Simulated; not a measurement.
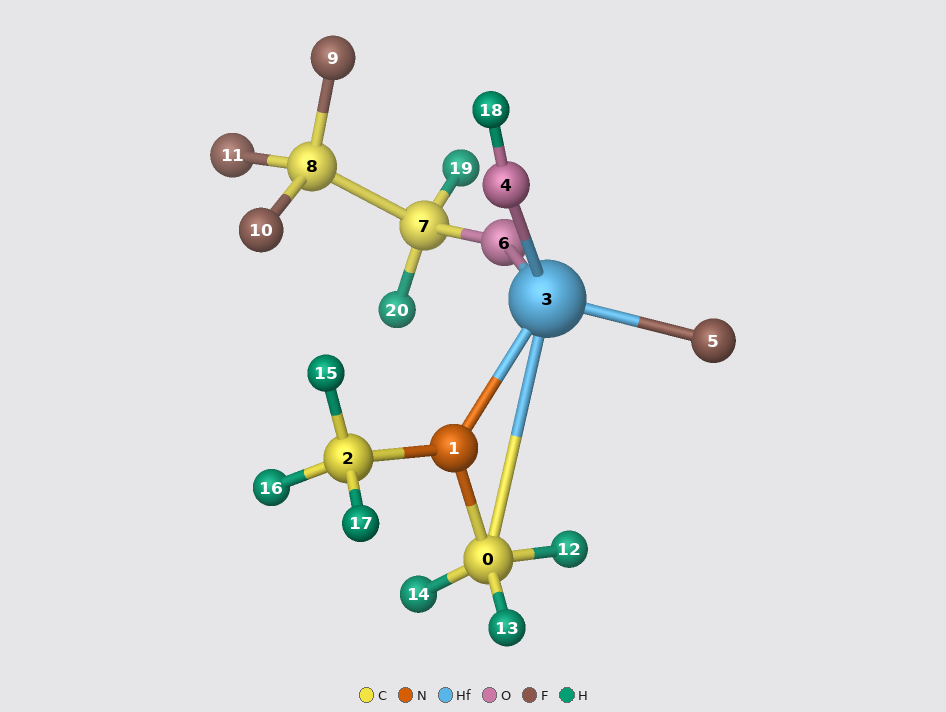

The structure as it stands in the input. Atoms are numbered from 0, in the order of the input.

Input file:

```yaml
crystal:
  periodic: [false, false, false]
  atoms:
    - {symbol: C, position_ang: [-0.207390, 2.583054, 0.328838]}
    - {symbol: N, position_ang: [-0.375753, 1.274612, 0.917832]}
    - {symbol: C, position_ang: [0.416633, 1.092376, 2.109555]}
    - {symbol: Hf, position_ang: [-1.562062, -0.090768, 0.015868]}
    - {symbol: O, position_ang: [-1.946973, -1.446843, 1.323324]}
    - {symbol: F, position_ang: [-3.106265, 0.831885, -0.677791]}
    - {symbol: O, position_ang: [-0.610948, -0.824935, -1.523140]}
    - {symbol: C, position_ang: [0.533553, -1.235283, -2.159175]}
    - {symbol: C, position_ang: [1.326441, -2.194512, -1.293979]}
    - {symbol: F, position_ang: [0.647397, -3.316116, -1.032657]}
    - {symbol: F, position_ang: [1.641783, -1.643055, -0.111821]}
    - {symbol: F, position_ang: [2.467987, -2.539690, -1.899078]}
    - {symbol: H, position_ang: [-0.829047, 2.698124, -0.566195]}
    - {symbol: H, position_ang: [-0.499347, 3.380517, 1.026593]}
    - {symbol: H, position_ang: [0.835681, 2.765780, 0.033378]}
    - {symbol: H, position_ang: [0.251241, 0.100575, 2.535788]}
    - {symbol: H, position_ang: [1.490881, 1.193048, 1.899342]}
    - {symbol: H, position_ang: [0.159962, 1.835191, 2.878315]}
    - {symbol: H, position_ang: [-2.138888, -2.306946, 1.682699]}
    - {symbol: H, position_ang: [0.304696, -1.760979, -3.093837]}
    - {symbol: H, position_ang: [1.200409, -0.396044, -2.393868]}
basis:
  gaussian: {orbitals: def2-SVP}
hamiltonian: {xc: {name: BLYP}, dispersion: d4}
md: {timestep: 0.5 fs, n_steps: 20, ensemble: nvt_nose_hoover, temperature: 700, initial_velocities: maxwell_boltzmann, seed: 835}
```

It was started with:

```sh
dft run in.yaml --threads 4 --pin off --events-out ev --progress --plain --max-ram 46080MiB --backend cuda --devices 0, --max-vram 37GiB
```

Result (its end):

```
mean field -22038.70144866 eV, -809.9073398700 hartree, gradient 1.5e-5 eV, S^2 0.000000; 0 other end points of the search recorded, 0 dependent functions left out
the calculation of the forces begins
reference -22038.70195094 eV, -809.9073583283 hartree; 52, 52 occupied and 179, 179 virtual orbitals, 2518 factors
2518 factors; their error is unknown
mean field -22038.70144866 eV, -809.9073398700 hartree, gradient 2.7e-5 eV, S^2 0.000000; 1 other end points of the search recorded, 0 dependent functions left out
the calculation of the forces begins
reference -22038.70195094 eV, -809.9073583283 hartree; 52, 52 occupied and 179, 179 virtual orbitals, 2518 factors
md step    20: t =    10.00 fs  T =   489.3 K  F+E_penalty+E_count = -22039.75553776 eV  E_kin = 1.201763 eV  conserved = -22038.55623045 eV  (35 SCF iters, 3 dispersion substeps)
Total energy: -22039.75604004 eV, -809.9460953882 hartree
Atom 0 at    -0.183575     2.666450     0.275702 Å, force    -1.385450    -0.985455    -0.459270 eV/Å
Atom 1 at    -0.409362     1.377621     0.955266 Å, force     1.238368    -0.791868    -0.816943 eV/Å
Atom 2 at     0.375751     1.120678     2.171717 Å, force    -2.315989    -0.155390     0.678705 eV/Å
Atom 3 at    -1.554277    -0.087486     0.040245 Å, force     1.858398     0.391966    -0.772277 eV/Å
Atom 4 at    -1.952799    -1.468803     1.286501 Å, force     0.025836     0.122438     0.628189 eV/Å
Atom 5 at    -3.043453     0.763578    -0.738197 Å, force    -1.497729     0.840230    -0.598899 eV/Å
Atom 6 at    -0.670235    -0.850729    -1.590437 Å, force     0.147243     0.368150     0.769835 eV/Å
Atom 7 at     0.523324    -1.263450    -2.163773 Å, force    -0.237775    -0.232985    -1.510343 eV/Å
Atom 8 at     1.329612    -2.198264    -1.297341 Å, force     0.184292    -0.681778    -1.127050 eV/Å
Atom 9 at     0.583532    -3.321423    -1.113786 Å, force     0.230196    -0.346733     0.645896 eV/Å
Atom 10 at     1.654031    -1.652230    -0.128270 Å, force     0.050884     0.219374     1.261828 eV/Å
Atom 11 at     2.514018    -2.577823    -1.900684 Å, force    -0.588483     0.191121     0.112889 eV/Å
Atom 12 at    -0.885481     2.679197    -0.576709 Å, force    -0.070103     0.056860    -0.465918 eV/Å
Atom 13 at    -0.594603     3.439440     0.890778 Å, force    -0.067313     1.424370     0.960056 eV/Å
Atom 14 at     0.785421     2.973901    -0.154109 Å, force     0.627350    -0.441212     0.349062 eV/Å
Atom 15 at     0.210982     0.073903     2.530833 Å, force     0.615383     0.028851    -0.472031 eV/Å
Atom 16 at     1.401359     1.451839     2.177967 Å, force     1.149869    -0.033885    -0.348327 eV/Å
Atom 17 at    -0.132654     1.658833     2.989441 Å, force     0.127342     0.590779     0.541660 eV/Å
Atom 18 at    -2.154683    -2.368018     1.496065 Å, force    -0.304486    -1.213906     0.413123 eV/Å
Atom 19 at     0.270843    -1.891970    -3.075121 Å, force     0.386593     0.527581     0.254921 eV/Å
Atom 20 at     1.205281    -0.434002    -2.465711 Å, force    -0.174426     0.121491    -0.045106 eV/Å
Dipole moment:     0.162855     0.033352     0.223549 e Å
```

The calculation finished and met its thresholds.

The calculation behind this (21 atoms in its input) took 60 s of wall time on one NVIDIA H100 GPU, with 4 threads of AMD EPYC 7R13. The host and GPU were shared, so the time is rough. The program was a development build.
